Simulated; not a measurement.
# C7H7O radical: geometry at several levels

Aim: geometry at several levels, for C7H7O radical, with the cost of each level. Spin multiplicity 2.

Method: the levels named in each step.

## Step 1: The system as given

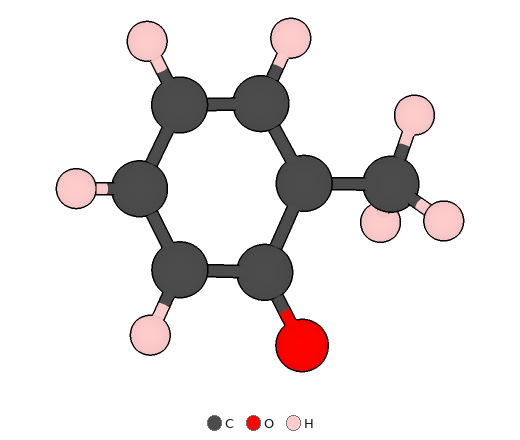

Start, viewed from a chosen angle; carbon dark grey, oxygen red, hydrogen pink.

As a file:

```xyz
15

C    -2.2732   -0.5037   -0.2581
C    -0.7968   -0.4232   -0.1192
C     0.0193   -1.5276   -0.1825
C     1.3997   -1.4195   -0.0526
C     1.9949   -0.1676    0.1451
C     1.2285    0.9582    0.2165
C    -0.2133    0.9033    0.0926
O    -0.9179    1.9184    0.1631
H    -2.7483   -0.0948    0.6303
H    -2.6071   -1.5259   -0.4158
H    -2.5975    0.1221   -1.0942
H    -0.4220   -2.5031   -0.3369
H     2.0162   -2.3041   -0.1050
H     3.0693   -0.1011    0.2413
H     1.6647    1.9340    0.3689
```

## Step 2: A rough first relaxation, PBE-D4/def2-SVP

This run stands in another session on the same molecule. It ended at:

```xyz
15

C    -2.2966   -0.5006   -0.2589
C    -0.8100   -0.4293   -0.1231
C     0.0205   -1.5467   -0.1877
C     1.4213   -1.4296   -0.0539
C     2.0289   -0.1637    0.1508
C     1.2452    0.9739    0.2219
C    -0.2088    0.9050    0.0892
O    -0.9269    1.9328    0.1553
H    -2.7904   -0.0771    0.6405
H    -2.6496   -1.5373   -0.4146
H    -2.6409    0.1331   -1.1029
H    -0.4255   -2.5420   -0.3458
H     2.0494   -2.3318   -0.1094
H     3.1231   -0.0949    0.2524
H     1.6767    1.9737    0.3798
```

## Step 3: Relaxation, HF/STO-3G

Input file input.yaml:

```yaml
crystal:
  periodic: [false, false, false]
  atoms:
    - { symbol: C, position_ang: [-2.29659595, -0.50061471, -0.25892067] }
    - { symbol: C, position_ang: [-0.80997318, -0.42933091, -0.12305766] }
    - { symbol: C, position_ang: [0.02048266, -1.54670182, -0.18768239] }
    - { symbol: C, position_ang: [1.42134013, -1.4296345, -0.05392604] }
    - { symbol: C, position_ang: [2.02892858, -0.16370567, 0.15079655] }
    - { symbol: C, position_ang: [1.24520308, 0.97394773, 0.22185316] }
    - { symbol: C, position_ang: [-0.20880623, 0.90500924, 0.08924151] }
    - { symbol: O, position_ang: [-0.92686314, 1.93276339, 0.15525323] }
    - { symbol: H, position_ang: [-2.79040352, -0.07710801, 0.64045173] }
    - { symbol: H, position_ang: [-2.64957744, -1.53734381, -0.41462225] }
    - { symbol: H, position_ang: [-2.64086666, 0.13312029, -1.10292455] }
    - { symbol: H, position_ang: [-0.42546839, -2.54198819, -0.34580624] }
    - { symbol: H, position_ang: [2.04935692, -2.33183251, -0.10937658] }
    - { symbol: H, position_ang: [3.12310137, -0.09486042, 0.25236283] }
    - { symbol: H, position_ang: [1.67668177, 1.97374988, 0.37983737] }
magnetization:
  spin_polarized: true
  initial_magnetization: 1
basis:
  gaussian: { orbitals: STO-3G }
hamiltonian:
  xc: hf
relax:
  f_tol: 0.004
  max_steps: 150
```

On the command line:

```console
dft run input.yaml --threads 4 --pin off --max-ram 10240MiB --backend cpu --events-out ev --progress --plain --runs-dir out
```

The program printed, shortened:

```text
Warning: RAYON_NUM_THREADS=4 ignored (pool sized by the plan → 4); use --threads N
[...]
Functional definition: HF
[...]
739 factors; integrals over basis functions are off by at most 1.6e-5 eV
[...]
mean field -9245.13661444 eV, -339.7525040018 hartree, gradient 2.3e-5 eV, S^2 1.746131; 2 other end points of the search recorded, 0 dependent functions left out
[...]
reference -9245.13661444 eV, -339.7525040018 hartree; 29, 28 occupied and 18, 19 virtual orbitals, 739 factors
relax step   1: F+E_penalty+E_count = -9245.13661444 eV  Δ(F+E_penalty+E_count) = +0.000e0 eV  max|allowed force component| = 4.692e0 eV/Å  Δτ_max = 0.0000 Å  (188 SCF iters, accepted)
[...]
relax step   5: F+E_penalty+E_count = -9245.49322316 eV  Δ(F+E_penalty+E_count) = -1.304e-4 eV  max|allowed force component| = 4.996e-2 eV/Å  Δτ_max = 0.0084 Å  (75 SCF iters, accepted)
[...]
relax step   6: F+E_penalty+E_count = -9245.49333343 eV  Δ(F+E_penalty+E_count) = -1.103e-4 eV  max|allowed force component| = 9.820e-4 eV/Å  Δτ_max = 0.0034 Å  (72 SCF iters, accepted)
739 factors; integrals over basis functions are off by at most 1.6e-5 eV
[...]
mean field -9245.49333343 eV, -339.7656131832 hartree, gradient 1.3e-5 eV, S^2 1.842996; 5 other end points of the search recorded, 0 dependent functions left out
[...]
reference -9245.49333343 eV, -339.7656131832 hartree; 29, 28 occupied and 18, 19 virtual orbitals, 739 factors
Total energy: -9245.49333343 eV, -339.7656131832 hartree
Atom 0 at    -2.319421    -0.496955    -0.260272 Å, force     0.000560    -0.000425    -0.000024 eV/Å
Atom 1 at    -0.803562    -0.403699    -0.119655 Å, force    -0.000983     0.000627    -0.000113 eV/Å
Atom 2 at     0.025012    -1.546985    -0.187551 Å, force    -0.000291    -0.000096    -0.000245 eV/Å
Atom 3 at     1.433136    -1.442520    -0.054735 Å, force     0.000411     0.000304     0.000028 eV/Å
Atom 4 at     2.042125    -0.178435     0.150578 Å, force    -0.000062    -0.000190    -0.000008 eV/Å
Atom 5 at     1.246539     0.981969     0.223319 Å, force    -0.000321    -0.000303     0.000197 eV/Å
Atom 6 at    -0.187284     0.892905     0.090065 Å, force     0.000566    -0.000367     0.000501 eV/Å
Atom 7 at    -0.948363     2.011355     0.160732 Å, force    -0.000139     0.000466    -0.000073 eV/Å
Atom 8 at    -2.812680    -0.115709     0.630770 Å, force     0.000171    -0.000247     0.000191 eV/Å
Atom 9 at    -2.627757    -1.526536    -0.410585 Å, force    -0.000474     0.000075     0.000003 eV/Å
Atom 10 at    -2.664478     0.093410    -1.105863 Å, force     0.000318    -0.000099    -0.000261 eV/Å
Atom 11 at    -0.424185    -2.519734    -0.343804 Å, force    -0.000034    -0.000033    -0.000015 eV/Å
Atom 12 at     2.045322    -2.333851    -0.110630 Å, force    -0.000106    -0.000170     0.000189 eV/Å
Atom 13 at     3.117634    -0.105540     0.251351 Å, force     0.000085     0.000393    -0.000167 eV/Å
Atom 14 at     1.694501     1.955794     0.379760 Å, force     0.000299     0.000065    -0.000203 eV/Å
Dipole moment:     0.137403    -0.267750    -0.020720 e Å
```

It took 20 s on 4 threads of Intel Xeon at 2.50GHz (Skylake/Cascade Lake), shared host; peak memory 0.15 GiB.

Step by step:

| step | E - E(step 1) (eV) | largest force component (eV/Å) |
| --- | --- | --- |
| 1 | 0.0000 | 4.6924 |
| 2 | -0.3012 | 2.1462 |
| 3 | -0.3539 | 0.4410 |
| 4 | -0.3565 | 0.0670 |
| 5 | -0.3566 | 0.0500 |
| 6 | -0.3567 | 0.0010 |

Step 1 is the start.

Before: Bond lengths (14 of 15 bonds, heavy atoms first): C1–C2 1.495 Å, C2–C3 1.394 Å, C3–C4 1.412 Å, C4–C5 1.419 Å, C5–C6 1.383 Å, C2–C7 1.479 Å, C6–C7 1.462 Å, C7–O8 1.255 Å, C1–H9 1.110 Å, C1–H10 1.106 Å, C1–H11 1.110 Å, C3–H12 1.102 Å, C4–H13 1.101 Å, C5–H14 1.101 Å. Angles (14 of 24 angles, heavy atoms first): C1–C2–C3 123.4°, C1–C2–C7 117.4°, C3–C2–C7 119.2°, C2–C3–C4 121.4°, C3–C4–C5 120.8°, C4–C5–C6 119.9°, C5–C6–C7 121.3°, C2–C7–C6 117.4°, C2–C7–O8 120.9°, C6–C7–O8 121.7°, C2–C1–H9 110.5°, C2–C1–H10 112.0°, C2–C1–H11 110.5°, C2–C3–H12 119.3°.

After: Bond lengths (14 of 15 bonds, heavy atoms first): C1–C2 1.525 Å, C2–C3 1.414 Å, C3–C4 1.418 Å, C4–C5 1.418 Å, C5–C6 1.409 Å, C2–C7 1.451 Å, C6–C7 1.443 Å, C7–O8 1.355 Å, C1–H9 1.087 Å, C1–H10 1.085 Å, C1–H11 1.087 Å, C3–H12 1.083 Å, C4–H13 1.083 Å, C5–H14 1.083 Å. Angles (14 of 24 angles, heavy atoms first): C1–C2–C3 121.9°, C1–C2–C7 119.3°, C3–C2–C7 118.7°, C2–C3–C4 121.2°, C3–C4–C5 120.4°, C4–C5–C6 119.9°, C5–C6–C7 120.4°, C2–C7–C6 119.4°, C2–C7–O8 120.4°, C6–C7–O8 120.2°, C2–C1–H9 110.7°, C2–C1–H10 110.7°, C2–C1–H11 110.7°, C2–C3–H12 119.4°.

## Step 4: Relaxation, HF/6-31G*

input.yaml: that of step 3 with these lines changed.

```diff
@@ -22,3 +22,3 @@
 basis:
-  gaussian: { orbitals: STO-3G }
+  gaussian: { orbitals: "6-31G*" }
 hamiltonian:
```

On the command line:

```console
dft run input.yaml --threads 4 --pin off --max-ram 10240MiB --backend cpu --events-out ev --progress --plain --runs-dir out
```

The program printed, shortened:

```text
Warning: RAYON_NUM_THREADS=4 ignored (pool sized by the plan → 4); use --threads N
[...]
[... 1 set-up line as earlier in the session ...]
[...]
1531 factors; integrals over basis functions are off by at most 4.4e-4 eV
[...]
mean field -9360.97679117 eV, -344.0095519775 hartree, gradient 3.1e-5 eV, S^2 1.388499; 2 other end points of the search recorded, 0 dependent functions left out
[...]
reference -9360.97679117 eV, -344.0095519775 hartree; 29, 28 occupied and 105, 106 virtual orbitals, 1531 factors
relax step   1: F+E_penalty+E_count = -9360.97679117 eV  Δ(F+E_penalty+E_count) = +0.000e0 eV  max|allowed force component| = 1.142e0 eV/Å  Δτ_max = 0.0000 Å  (163 SCF iters, accepted)
[...]
relax step   5: F+E_penalty+E_count = -9361.10053339 eV  Δ(F+E_penalty+E_count) = -2.582e-4 eV  max|allowed force component| = 3.819e-2 eV/Å  Δτ_max = 0.0050 Å  (56 SCF iters, accepted)
[...]
Atom 5 at     1.242030     0.971282     0.221703 Å, force     0.003835    -0.003758    -0.000375 eV/Å
Atom 6 at    -0.191243     0.886725     0.089222 Å, force    -0.000564     0.001415    -0.000265 eV/Å
Atom 7 at    -0.890603     1.921290     0.154919 Å, force     0.001472    -0.001417     0.000156 eV/Å
Atom 8 at    -2.795122    -0.108718     0.627252 Å, force    -0.000528     0.000847     0.000247 eV/Å
Atom 9 at    -2.618188    -1.518921    -0.409128 Å, force    -0.000229    -0.000215    -0.000069 eV/Å
Atom 10 at    -2.647546     0.099286    -1.098026 Å, force    -0.000606     0.000835     0.000012 eV/Å
Atom 11 at    -0.419638    -2.498630    -0.340746 Å, force    -0.000351    -0.001122    -0.000059 eV/Å
Atom 12 at     2.023405    -2.308411    -0.109195 Å, force     0.000253    -0.000275    -0.000178 eV/Å
Atom 13 at     3.092814    -0.100133     0.249435 Å, force    -0.000720     0.000733     0.000319 eV/Å
Atom 14 at     1.667108     1.945612     0.376023 Å, force    -0.002028     0.001266     0.000031 eV/Å
Dipole moment:     0.291590    -0.511091    -0.037130 e Å
```

Run time: 51 s. Hardware: 4 threads of Intel Xeon at 2.50GHz (Skylake/Cascade Lake), shared host; peak memory 0.5 GiB.

The steps of the relaxation:

| step | E - E(step 1) (eV) | largest force component (eV/Å) |
| --- | --- | --- |
| 1 | 0.0000 | 1.1420 |
| 2 | -0.1155 | 0.3986 |
| 3 | -0.1232 | 0.1974 |
| 4 | -0.1235 | 0.1367 |
| 5 | -0.1237 | 0.0382 |
| 6 | -0.1238 | 0.0038 |

Step 1 is the start.

Before: Bond lengths (14 of 15 bonds, heavy atoms first): C1–C2 1.495 Å, C2–C3 1.394 Å, C3–C4 1.412 Å, C4–C5 1.419 Å, C5–C6 1.383 Å, C2–C7 1.479 Å, C6–C7 1.462 Å, C7–O8 1.255 Å, C1–H9 1.110 Å, C1–H10 1.106 Å, C1–H11 1.110 Å, C3–H12 1.102 Å, C4–H13 1.101 Å, C5–H14 1.101 Å. Angles (14 of 24 angles, heavy atoms first): C1–C2–C3 123.4°, C1–C2–C7 117.4°, C3–C2–C7 119.2°, C2–C3–C4 121.4°, C3–C4–C5 120.8°, C4–C5–C6 119.9°, C5–C6–C7 121.3°, C2–C7–C6 117.4°, C2–C7–O8 120.9°, C6–C7–O8 121.7°, C2–C1–H9 110.5°, C2–C1–H10 112.0°, C2–C1–H11 110.5°, C2–C3–H12 119.3°.

After: Bond lengths (14 of 15 bonds, heavy atoms first): C1–C2 1.505 Å, C2–C3 1.390 Å, C3–C4 1.409 Å, C4–C5 1.408 Å, C5–C6 1.385 Å, C2–C7 1.450 Å, C6–C7 1.442 Å, C7–O8 1.250 Å, C1–H9 1.084 Å, C1–H10 1.084 Å, C1–H11 1.084 Å, C3–H12 1.076 Å, C4–H13 1.075 Å, C5–H14 1.075 Å. Angles (14 of 24 angles, heavy atoms first): C1–C2–C3 122.7°, C1–C2–C7 118.9°, C3–C2–C7 118.4°, C2–C3–C4 121.6°, C3–C4–C5 120.6°, C4–C5–C6 119.8°, C5–C6–C7 120.6°, C2–C7–C6 119.1°, C2–C7–O8 120.7°, C6–C7–O8 120.2°, C2–C1–H9 111.0°, C2–C1–H10 110.8°, C2–C1–H11 111.0°, C2–C3–H12 119.4°.

(Part 1 of 2 ends here.)
